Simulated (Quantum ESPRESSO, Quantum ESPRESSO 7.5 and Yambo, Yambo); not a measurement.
## Ti2CO2 (MXene monolayer): G0W0 with Yambo, start to end

Aim: the G0W0 gap of Ti2CO2 (MXene monolayer) on PBE, step by step.

Main program and level: Quantum ESPRESSO 7.5 and Yambo 5.3.0; PBE and many-body steps on it, plane waves.

### 1. The structure

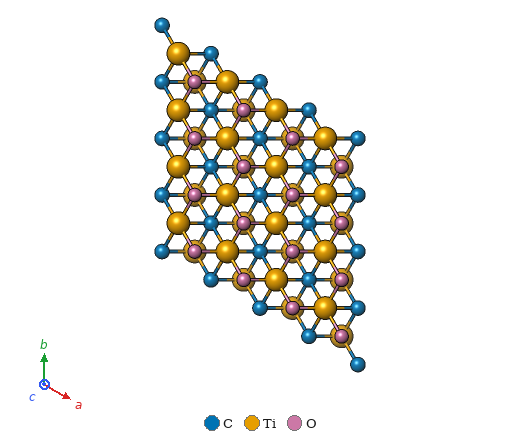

The starting structure, seen from above (carbon blue, titanium orange, oxygen pink). 4×4×1 cells are drawn. Some periodic images of atoms are drawn too.

The cell holds 5 atoms: 1 C, 2 Ti and 2 O. Its edges and angles: a = 3.029 Å, b = 3.029 Å, c = 18.000 Å, α = 90.0°, β = 90.0°, γ = 120.0°. Vacuum lies along c.

The structure was relaxed with PBE. The runs that relaxed it are not among those shown.

### 2. Ground state

This step: Quantum ESPRESSO 7.5; DFT, PBE, plane waves, norm-conserving pseudopotentials.

The ground-state density comes first.

Contents of pw.in:

```
&control
  calculation = 'scf'
  prefix = 'x'
  outdir = 'o'
  pseudo_dir = 'pseudo'
/
&system
  ibrav = 0
  nat = 5
  ntyp = 3
  ecutwfc = 76.0
  nbnd = 26
  force_symmorphic = .true.
/
&electrons
  conv_thr = 1e-10
  electron_maxstep = 80
  mixing_beta = 0.5
/
ATOMIC_SPECIES
  C 12.011 C.upf
  Ti 47.867 Ti.upf
  O 15.999 O.upf
CELL_PARAMETERS angstrom
  3.0291318401 -0.0000000000 0.0000000000
  -1.5145659200 2.6233051249 0.0000000000
  0.0000000000 0.0000000000 18.0000000000
ATOMIC_POSITIONS crystal
  C 0.0000000000 0.0000000000 0.5000000000
  Ti 0.3333333333 0.6666666667 0.5725987559
  Ti 0.6666666667 0.3333333333 0.4274012441
  O 0.6666666667 0.3333333333 0.6228029993
  O 0.3333333333 0.6666666667 0.3771970007
K_POINTS automatic
  12 12 1 0 0 0
```

On the command line:

```sh
OMP_NUM_THREADS=1 mpirun -n 4 pw.x -nk 4 -in pw.in > pw.out
```

The log of the run:

```text
Program PWSCF v.7.5 starts

     This program is part of the open-source Quantum ESPRESSO suite
     for quantum simulation of materials; please cite
         "P. Giannozzi et al., J. Phys.:Condens. Matter 21 395502 (2009);
         "P. Giannozzi et al., J. Phys.:Condens. Matter 29 465901 (2017);
         "P. Giannozzi et al., J. Chem. Phys. 152 154105 (2020);
     in publications or presentations arising from this work. More details at
     Message from routine setup:
     using ibrav=0 with symmetry is DISCOURAGED, use correct ibrav instead

     G-vector sticks info

     bravais-lattice index     =            0
     lattice parameter (alat)  =       5.7242  a.u.
     unit-cell volume          =     965.2417 (a.u.)^3
     number of atoms/cell      =            5
     number of atomic types    =            3
     number of electrons       =        40.00
     number of Kohn-Sham states=           26
     kinetic-energy cutoff     =      76.0000  Ry
     charge density cutoff     =     304.0000  Ry
     scf convergence threshold =      1.0E-10
     mixing beta               =       0.5000
     number of iterations used =            8  plain     mixing
     Exchange-correlation= PBE
                           (   1   4   3   4   0   0   0)

     celldm(1)=   5.724230  celldm(2)=   0.000000  celldm(3)=   0.000000
     celldm(4)=   0.000000  celldm(5)=   0.000000  celldm(6)=   0.000000

     crystal axes: (cart. coord. in units of alat)
               a(1) = (   1.000000  -0.000000   0.000000 )
               a(2) = (  -0.500000   0.866025   0.000000 )
               a(3) = (   0.000000   0.000000   5.942297 )

     reciprocal axes: (cart. coord. in units 2 pi/alat)
               b(1) = (  1.000000  0.577350 -0.000000 )
               b(2) = (  0.000000  1.154701 -0.000000 )
               b(3) = ( -0.000000 -0.000000  0.168285 )
     Pseudo is Norm-conserving + core correction, Zval =  4.0
     Generated using ONCVPSP code by D. R. Hamann
     Using radial grid of 1248 points,  4 beta functions with:
     Pseudo is Norm-conserving + core correction, Zval = 12.0
     Generated using ONCVPSP code by D. R. Hamann
     Using radial grid of 1586 points,  6 beta functions with:
     Pseudo is Norm-conserving + core correction, Zval =  6.0
     Generated using ONCVPSP code by D. R. Hamann
     Using radial grid of  936 points,  5 beta functions with:
     C                 4.00    12.01100     C ( 1.00)
     Ti               12.00    47.86700     Ti( 1.00)
     O                 6.00    15.99900     O ( 1.00)

     12 Sym. Ops., with inversion, found

   Cartesian axes

     site n.     atom                  positions (alat units)
         1        C      tau(   1) = (   0.0000000   0.0000000   2.9711483  )
         2        Ti     tau(   2) = (  -0.0000000   0.5773503   3.4025517  )
         3        Ti     tau(   3) = (   0.5000000   0.2886751   2.5397450  )
         4        O      tau(   4) = (   0.5000000   0.2886751   3.7008802  )
         5        O      tau(   5) = (  -0.0000000   0.5773503   2.2414165  )

     number of k points=    19
                       cart. coord. in units 2pi/alat
        k(    1) = (   0.0000000   0.0000000   0.0000000), wk =   0.0138889
        k(    2) = (   0.0000000   0.0962250   0.0000000), wk =   0.0833333
        k(    3) = (   0.0000000   0.1924501   0.0000000), wk =   0.0833333
        k(    4) = (   0.0000000   0.2886751   0.0000000), wk =   0.0833333
        k(    5) = (   0.0000000   0.3849002   0.0000000), wk =   0.0833333
        k(    6) = (   0.0000000   0.4811252   0.0000000), wk =   0.0833333
        k(    7) = (   0.0000000  -0.5773503   0.0000000), wk =   0.0416667
        k(    8) = (   0.0833333   0.1443376   0.0000000), wk =   0.0833333
        k(    9) = (   0.0833333   0.2405626   0.0000000), wk =   0.1666667
        k(   10) = (   0.0833333   0.3367877   0.0000000), wk =   0.1666667
     [... 7 further rows ...]
        k(   18) = (   0.2500000   0.5292377   0.0000000), wk =   0.1666667
        k(   19) = (   0.3333333   0.5773503   0.0000000), wk =   0.0277778

     Dense  grid:    86337 G-vectors     FFT dimensions: (  32,  32, 192)

     Initial potential from superposition of free atoms

     starting charge      39.9968, renormalised to      40.0000
     Starting wfcs are   32 randomized atomic wfcs

     per-process dynamical memory:    76.8 Mb

     Self-consistent Calculation

     iteration #  1     ecut=    76.00 Ry     beta= 0.50

     total energy              =    -315.10534246 Ry
     estimated scf accuracy    <       2.28581672 Ry

     iteration #  2     ecut=    76.00 Ry     beta= 0.50

     total energy              =    -315.01212972 Ry
     estimated scf accuracy    <       5.51783015 Ry

     iteration #  3     ecut=    76.00 Ry     beta= 0.50

     total energy              =    -315.99790186 Ry
     estimated scf accuracy    <       0.26768342 Ry

     iteration #  4     ecut=    76.00 Ry     beta= 0.50

     total energy              =    -316.05259564 Ry
     estimated scf accuracy    <       0.14898045 Ry

     iteration #  5     ecut=    76.00 Ry     beta= 0.50

     total energy              =    -316.03304728 Ry
     estimated scf accuracy    <       0.05432014 Ry

     iteration #  6     ecut=    76.00 Ry     beta= 0.50

     total energy              =    -316.05661722 Ry
     estimated scf accuracy    <       0.03790254 Ry

     iteration #  7     ecut=    76.00 Ry     beta= 0.50

     total energy              =    -316.05279971 Ry
     estimated scf accuracy    <       0.02218496 Ry

     iteration #  8     ecut=    76.00 Ry     beta= 0.50

     total energy              =    -316.05329062 Ry
     estimated scf accuracy    <       0.00490186 Ry

     iteration #  9     ecut=    76.00 Ry     beta= 0.50

     total energy              =    -316.05397681 Ry
     estimated scf accuracy    <       0.00029648 Ry

     iteration # 10     ecut=    76.00 Ry     beta= 0.50

     total energy              =    -316.05412849 Ry
     estimated scf accuracy    <       0.00004555 Ry

[...]
total energy              =    -316.05412989 Ry
[...]
iteration # 16     ecut=    76.00 Ry     beta= 0.50

     total energy              =    -316.05412990 Ry
     estimated scf accuracy    <          5.2E-09 Ry

     iteration # 17     ecut=    76.00 Ry     beta= 0.50

     total energy              =    -316.05412990 Ry
     estimated scf accuracy    <          3.3E-10 Ry

     iteration # 18     ecut=    76.00 Ry     beta= 0.50

     total energy              =    -316.05412990 Ry
     estimated scf accuracy    <          5.0E-10 Ry

     iteration # 19     ecut=    76.00 Ry     beta= 0.50

     total energy              =    -316.05412990 Ry
     estimated scf accuracy    <          1.2E-10 Ry

     iteration # 20     ecut=    76.00 Ry     beta= 0.50

     End of self-consistent calculation

          k = 0.0000 0.0000 0.0000 ( 10733 PWs)   bands (ev):

   -56.9179 -56.8922 -33.2851 -33.0936 -32.9775 -32.9775 -32.9619 -32.9619
   -18.0579 -17.9765 -10.2613  -5.0778  -4.2624  -4.2624  -3.9146  -3.9146
    -3.6885  -0.3365   0.7887   0.7887   1.4387   1.4387   2.2502   2.2502
     2.3199   3.6850

          k = 0.0000 0.0962 0.0000 ( 10711 PWs)   bands (ev):

   -56.9136 -56.8887 -33.2756 -33.0985 -33.0034 -32.9943 -32.9856 -32.9671
   -18.0157 -17.9430 -10.2261  -5.0020  -4.3520  -4.2071  -4.0604  -3.8801
    -3.5187  -0.2227   0.0476   0.3226   1.6337   1.8937   2.1580   2.2867
     2.6687   3.6281

          k = 0.0000 0.1925 0.0000 ( 10750 PWs)   bands (ev):

   -56.9017 -56.8790 -33.2491 -33.1422 -33.0864 -33.0388 -33.0067 -32.9820
   -17.9063 -17.8550 -10.1077  -4.8615  -4.4356  -4.2842  -4.0627  -3.7935
    -3.2198  -1.1071  -0.2421  -0.1992   1.4890   2.1346   2.4226   2.7087
     3.0450   3.5285

          k = 0.0000 0.2887 0.0000 ( 10780 PWs)   bands (ev):

     [... further k-points ...]

     highest occupied, lowest unoccupied level (ev):     0.7887    1.1335

!    total energy              =    -316.05412990 Ry
     estimated scf accuracy    <          4.4E-12 Ry

     The total energy is the sum of the following terms:
     one-electron contribution =   -1972.69221821 Ry
     hartree contribution      =     989.13334867 Ry
     xc contribution           =     -55.86540098 Ry
     ewald contribution        =     723.37014062 Ry

     convergence has been achieved in  20 iterations

     XML data file, charge density, pseudopotentials, collected wavefunctions

=------------------------------------------------------------------------------=
   JOB DONE.
=------------------------------------------------------------------------------=
```

Elapsed: 41 s, on 4 MPI ranks of Arm Neoverse V1, shared host; peak memory 0.53 GiB.

This step gave:

```yaml
total_energy: -4300.1355 eV
gap: 0.3448 eV
k_of_the_valence_top: 0, 0, 0
k_of_the_conduction_bottom: 0, -0.5, 0
least_direct_gap: 0.6500 eV
```

The gap is indirect, with the least direct gap 0.31 eV higher.

### 3. Empty states on the mesh, 9×9×1 mesh, 60 bands

The sums over transitions need many empty states on a uniform mesh; this step solves for them.

pw.in, as its differences from that of step 2:

```diff
@@ -1,3 +1,3 @@
 &control
-  calculation = 'scf'
+  calculation = 'nscf'
   prefix = 'x'
@@ -11,3 +11,3 @@
   ecutwfc = 76.0
-  nbnd = 26
+  nbnd = 60
   force_symmorphic = .true.
@@ -15,5 +15,6 @@
 &electrons
-  conv_thr = 1e-10
+  conv_thr = 1e-9
   electron_maxstep = 80
-  mixing_beta = 0.5
+  diago_full_acc = .true.
+  diago_thr_init = 5e-6
 /
@@ -34,2 +35,2 @@
 K_POINTS automatic
-  12 12 1 0 0 0
+  9 9 1 0 0 0
```

The log of the run:

```text
[banner, memory and clock lines left out]
Program PWSCF v.7.5 starts

     Atomic positions and unit cell read from directory:
     o/x.save/

     Message from routine setup:
     using ibrav=0 with symmetry is DISCOURAGED, use correct ibrav instead

     G-vector sticks info

     bravais-lattice index     =            0
     lattice parameter (alat)  =       5.7242  a.u.
     unit-cell volume          =     965.2417 (a.u.)^3
     number of atoms/cell      =            5
     number of atomic types    =            3
     number of electrons       =        40.00
     number of Kohn-Sham states=           60
     kinetic-energy cutoff     =      76.0000  Ry
     charge density cutoff     =     304.0000  Ry
     Exchange-correlation= PBE
                           (   1   4   3   4   0   0   0)

     celldm(1)=   5.724230  celldm(2)=   0.000000  celldm(3)=   0.000000
     celldm(4)=   0.000000  celldm(5)=   0.000000  celldm(6)=   0.000000

     crystal axes: (cart. coord. in units of alat)
               a(1) = (   1.000000  -0.000000   0.000000 )
               a(2) = (  -0.500000   0.866025   0.000000 )
               a(3) = (   0.000000   0.000000   5.942297 )

     reciprocal axes: (cart. coord. in units 2 pi/alat)
               b(1) = (  1.000000  0.577350 -0.000000 )
               b(2) = (  0.000000  1.154701 -0.000000 )
               b(3) = ( -0.000000 -0.000000  0.168285 )
     Pseudo is Norm-conserving + core correction, Zval =  4.0
     Generated using ONCVPSP code by D. R. Hamann
     Using radial grid of 1248 points,  4 beta functions with:
     Pseudo is Norm-conserving + core correction, Zval = 12.0
     Generated using ONCVPSP code by D. R. Hamann
     Using radial grid of 1586 points,  6 beta functions with:
     Pseudo is Norm-conserving + core correction, Zval =  6.0
     Generated using ONCVPSP code by D. R. Hamann
     Using radial grid of  936 points,  5 beta functions with:
     C                 4.00    12.01100     C ( 1.00)
     Ti               12.00    47.86700     Ti( 1.00)
     O                 6.00    15.99900     O ( 1.00)

     12 Sym. Ops., with inversion, found

   Cartesian axes

     site n.     atom                  positions (alat units)
         1        C      tau(   1) = (   0.0000000   0.0000000   2.9711483  )
         2        Ti     tau(   2) = (  -0.0000000   0.5773503   3.4025517  )
         3        Ti     tau(   3) = (   0.5000000   0.2886751   2.5397450  )
         4        O      tau(   4) = (   0.5000000   0.2886751   3.7008802  )
         5        O      tau(   5) = (  -0.0000000   0.5773503   2.2414165  )

     number of k points=    12
                       cart. coord. in units 2pi/alat
        k(    1) = (   0.0000000   0.0000000   0.0000000), wk =   0.0246914
        k(    2) = (   0.0000000   0.1283001   0.0000000), wk =   0.1481481
        k(    3) = (   0.0000000   0.2566001   0.0000000), wk =   0.1481481
[...]
k(   11) = (   0.2222222   0.5132002   0.0000000), wk =   0.2962963
        k(   12) = (   0.3333333   0.5773503   0.0000000), wk =   0.0493827

     Dense  grid:    86337 G-vectors     FFT dimensions: (  32,  32, 192)

     The potential is recalculated from file :
     o/x.save/charge-density

     Starting wfcs are   32 randomized atomic wfcs +   28 random wfcs

     Band Structure Calculation

     End of band structure calculation

          k = 0.0000 0.0000 0.0000 ( 10733 PWs)   bands (ev):

   -56.9179 -56.8922 -33.2851 -33.0936 -32.9775 -32.9775 -32.9619 -32.9619
   -18.0579 -17.9765 -10.2613  -5.0778  -4.2624  -4.2624  -3.9146  -3.9146
    -3.6885  -0.3365   0.7887   0.7887   1.4387   1.4387   2.2502   2.2502
[...]
25.8583  26.4180  26.4180  26.5424

          k = 0.0000 0.1283 0.0000 ( 10709 PWs)   bands (ev):

[...]
25.1585  25.3913  25.5714  26.1820

          k = 0.0000 0.2566 0.0000 ( 10770 PWs)   bands (ev):

[...]
15.9997  16.3974  17.1020  18.0646  18.9373  19.0895  19.4598  19.9237
    20.0634  20.4809  21.0967  21.5152  21.6399  22.2762  22.7192  23.7953
    24.0870  24.0878  24.3055  24.6639

          k = 0.0000 0.3849 0.0000 ( 10776 PWs)   bands (ev):

     [... further k-points ...]

     highest occupied, lowest unoccupied level (ev):     0.7887    1.1487

     XML data file, pseudopotentials, collected wavefunctions
```

Elapsed: 14 s, on 4 MPI ranks; peak memory 0.53 GiB; 54 s of CPU time.

This step gave:

* gap: 0.3600 eV
* k of the valence top: 0, 0, 0
* k of the conduction bottom: 0, 0.4444, 0
* least direct gap: 0.6500 eV
* k points computed: 12
* lowest point of the top converged band, above the valence top: 22.23 eV

On this mesh the gap is 0.360 eV.

(Part 1 of 2 ends here.)

[Paths, hosts, dates, memory and timing lines, banners, echoed tables and standing remarks are left out of the program output.]

[Logs are printed without paths, hosts, clocks, repeated set-up lines and the standing remarks that a program may print on its own settings, such as how far it seeks lower states.]

[Runs of the session that timed out or met a known fault of the program may be left out.]

[Hosts, paths, dates, database ids (printed as entryN), source tags and the programs' standing remarks are cut or masked in the printed files.]
